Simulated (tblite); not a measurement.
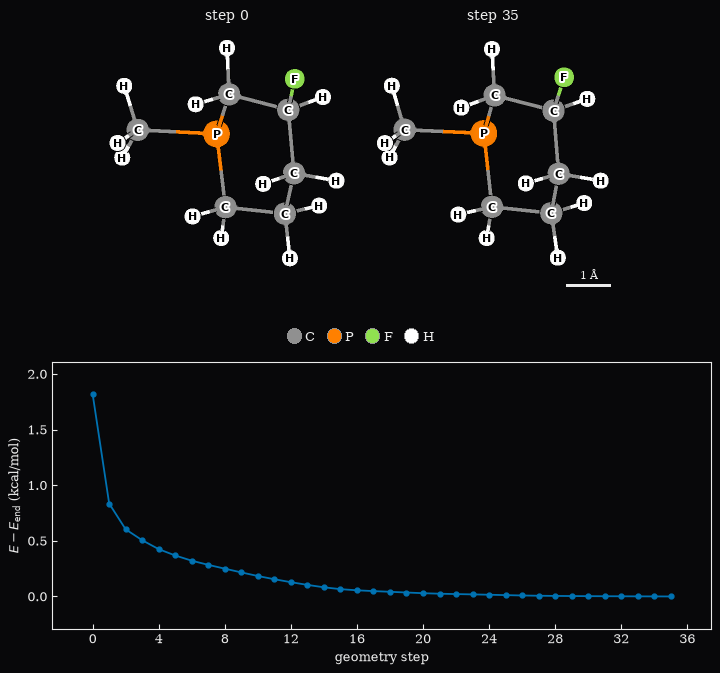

First and last geometry of a relaxation of C6H12FP, with the history of the run. Style: ball-and-stick. Shown at a tilt.

The calculation used GFN2-xTB geometry optimisation, gas phase in tblite. 

Read the history and describe the run.

It converged. The energy falls by 1.82 kcal/mol in 35 geometry steps. The largest move after the best rigid fit is that of the F atom, 0.10 Å. Largest moves by element: F 0.10 Å, H 0.09 Å, P 0.04 Å, C 0.04 Å. Among the contacts that change: C–F 1.367 → 1.389 Å, C–C 1.541 → 1.519 Å, C–P 1.839 → 1.862 Å, C–H 1.107 → 1.093 Å. Among the angles between lasting bonds that change: C–P–C 97.9° → 94.9°, C–C–C 114.2° → 111.7°, H–C–H 105.4° → 107.8°.
